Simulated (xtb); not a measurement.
# SiP2H4Cl (SMILES [PH][SiH](P)Cl) at GFN2-xTB

Aim: the energy change on altering one bond length of SiP2H4Cl at GFN2-xTB, from 2 runs. 

The results are computed with xtb 6.7.1.

13 further runs of the same task are left out: 13 set aside as unsound or not needed.

## Step 1: Starting point

SiP2H4Cl: 8 atoms, total charge 0, spin state doublet. As SMILES, `[PH][SiH](P)Cl`. The shape is that of a GFN2-xTB optimisation. This is one conformer, not always the lowest.

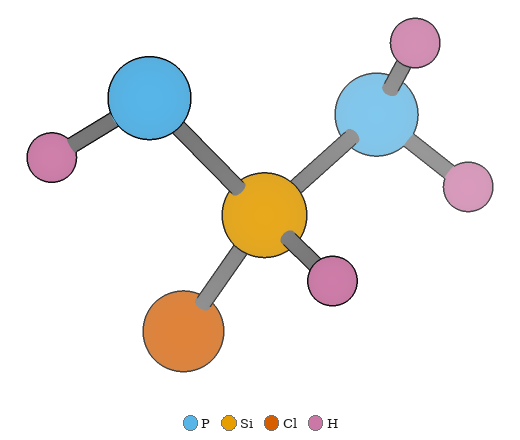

The structure, seen from a chosen angle (phosphorus blue, silicon amber, chlorine orange, hydrogen pink).

## Step 2: Energy and forces at GFN2-xTB

Contents of mol.xyz:

```xyz
8
ClH4P2Si
P      0.067720     2.023490    -0.905740
Si    -0.465920     0.128660     0.141320
P      1.205240    -1.383200    -0.112130
Cl    -2.146840    -0.776940    -0.563510
H     -1.120650     2.084010    -1.623900
H     -0.725880     0.398690     1.561570
H      2.178290    -0.522740     0.366680
H      1.008050    -1.951970     1.135710
```

Started as:

```sh
$ xtb mol.xyz --uhf 1 --grad --json --gfn 2 -P 1 > xtb.out
```

The program printed:

```text
* xtb version 6.7.1
[...]
          :  # basis functions                  44          :
[...]
          :  # electrons                        25          :
[...]
          :  Hamiltonian                  GFN2-xTB          :
[...]
          :  net charge                          0          :
          :  unpaired electrons                  1          :
[...]
   *** convergence criteria satisfied after 15 iterations ***
[...]
         ::                     SUMMARY                     ::
         :::::::::::::::::::::::::::::::::::::::::::::::::::::
         :: total energy             -13.347362775244 Eh    ::
         :: gradient norm              0.000761122869 Eh/a0 ::
         :: HOMO-LUMO gap              3.665620681503 eV    ::
         ::.................................................::
         :: SCC energy               -13.405264956286 Eh    ::
         :: -> isotropic ES            0.019596759702 Eh    ::
         :: -> anisotropic ES         -0.002435257933 Eh    ::
         :: -> anisotropic XC          0.001893172737 Eh    ::
         :: -> dispersion             -0.007230973173 Eh    ::
         :: repulsion energy           0.057902181042 Eh    ::
         :: add. restraining           0.000000000000 Eh    ::
         :: total charge               0.000000000000 e     ::
         :::::::::::::::::::::::::::::::::::::::::::::::::::::
[...]
        13        1.0000           -0.3596688              -9.7871 (HOMO)
        14                         -0.2249597              -6.1215 (LUMO)
[...]
     #   Z          covCN         q      C6AA      α(0)
     1  15          1.911    -0.136   186.355    25.789
     2  14          3.574     0.480    99.027    19.138
     3  15          2.889    -0.204   169.730    23.410
     4  17          0.810    -0.252   107.042    15.827
     5   1          0.977     0.074     2.033     2.228
     6   1          0.917    -0.030     3.642     2.985
     7   1          0.977     0.033     2.538     2.490
     8   1          0.977     0.035     2.502     2.472
[...]
     #   Z sym  total        # sym  WBO       # sym  WBO       # sym  WBO
 ---------------------------------------------------------------------------
     1  15      2.299 --     2      1.091     5      0.969     3      0.119
     2  14      3.938 --     1      1.091     4      1.073     3      0.892
                             6      0.839
     3  15      3.068 --     7      0.981     8      0.981     2      0.892
                             1      0.119
     4  17      1.202 --     2      1.073
     5   1      0.994 --     1      0.969
     6   1      0.999 --     2      0.839
     7   1      0.999 --     3      0.981
     8   1      0.999 --     3      0.981
 ---------------------------------------------------------------------------
[...]
molecular dipole:
                 x           y           z       tot (Debye)
 q only:        0.205       0.605       0.454
   full:       -0.013       0.181       0.622       1.648
molecular quadrupole (traceless):
[...]
          | TOTAL ENERGY              -13.347362775244 Eh   |
          | GRADIENT NORM               0.000761122869 Eh/α |
          | HOMO-LUMO GAP               3.665620681503 eV   |
           -------------------------------------------------
[...]
```

Standard error:

```text
normal termination of xtb
```

Run time: 0.039 s. Hardware: 1 thread of Arm Neoverse N1, shared host.

## Step 3: The distorted shape, same level

Contents of struc.xyz:

```xyz
8

P     -1.26923     3.23300    -0.70298
Si    -1.80287     1.33817     0.34408
P      1.20524    -1.38320    -0.11213
Cl    -3.48379     0.43257    -0.36075
H     -2.45760     3.29352    -1.42114
H     -2.06283     1.60820     1.76433
H      2.17829    -0.52274     0.36668
H      1.00805    -1.95197     1.13571
```

Started as:

```sh
$ xtb --uhf 1 --json --grad -P 1 -- struc.xyz > run.log
```

The program printed, shortened:

```text
* xtb version 6.7.1
[...]
          :  # basis functions                  44          :
[...]
          :  # electrons                        25          :
[...]
          :  Hamiltonian                  GFN2-xTB          :
[...]
          :  net charge                          0          :
          :  unpaired electrons                  1          :
[...]
   *** convergence criteria satisfied after 21 iterations ***
[...]
         ::                     SUMMARY                     ::
         :::::::::::::::::::::::::::::::::::::::::::::::::::::
         :: total energy             -13.278323117351 Eh    ::
         :: gradient norm              0.054134963642 Eh/a0 ::
         :: HOMO-LUMO gap              0.836918891679 eV    ::
         ::.................................................::
         :: SCC energy               -13.330265079925 Eh    ::
         :: -> isotropic ES            0.017205239079 Eh    ::
         :: -> anisotropic ES         -0.003125688880 Eh    ::
         :: -> anisotropic XC          0.000466139128 Eh    ::
         :: -> dispersion             -0.005939357009 Eh    ::
         :: repulsion energy           0.051941962574 Eh    ::
         :: add. restraining           0.000000000000 Eh    ::
         :: total charge               0.000000000096 e     ::
         :::::::::::::::::::::::::::::::::::::::::::::::::::::
[...]
        13        1.0311           -0.3463430              -9.4245 (HOMO)
        14                         -0.3155868              -8.5876 (LUMO)
[...]
molecular dipole:
                 x           y           z       tot (Debye)
 q only:        0.045       0.416       0.753
   full:       -0.364      -0.299       0.965       2.728
molecular quadrupole (traceless):
[...]
          | TOTAL ENERGY              -13.278323117351 Eh   |
          | GRADIENT NORM               0.054134963642 Eh/α |
          | HOMO-LUMO GAP               0.836918891679 eV   |
           -------------------------------------------------
[...]
```

Standard error:

```text
normal termination of xtb
```

Run time: 0.044 s. Hardware: 1 thread of Arm Neoverse N1, shared host.

## Step 4: What came out

At GFN2-xTB:

```
                                                          quantity          value
                                         first shape: total energy   -13.34736 Eh
                                        first shape: dipole moment         1.65 D
                          first shape: HOMO energy (partly filled)       -9.79 eV
                                          first shape: LUMO energy       -6.12 eV
                                    first shape: dispersion energy  -18.98 kJ/mol
                             first shape: largest force on an atom     0.024 eV/Å
                       first shape: mean polarisability (D4 model)     94.3 bohr³
                                     distorted shape: total energy   -13.27832 Eh
                                    distorted shape: dipole moment         2.73 D
                      distorted shape: HOMO energy (partly filled)       -9.42 eV
                                      distorted shape: LUMO energy       -8.59 eV
                                distorted shape: dispersion energy  -15.59 kJ/mol
                         distorted shape: largest force on an atom     2.221 eV/Å
                   distorted shape: mean polarisability (D4 model)    106.8 bohr³
energy change with the Si2–P3 bond stretched from 2.268 to 4.082 Å       1.879 eV
```

What this shows: With the Si2–P3 bond stretched from 2.268 to 4.082 Å the energy rises by 1.88 eV (181 kJ/mol). Mulliken charges (distorted shape) run from -0.23 on Cl4 to +0.46 on Si2.
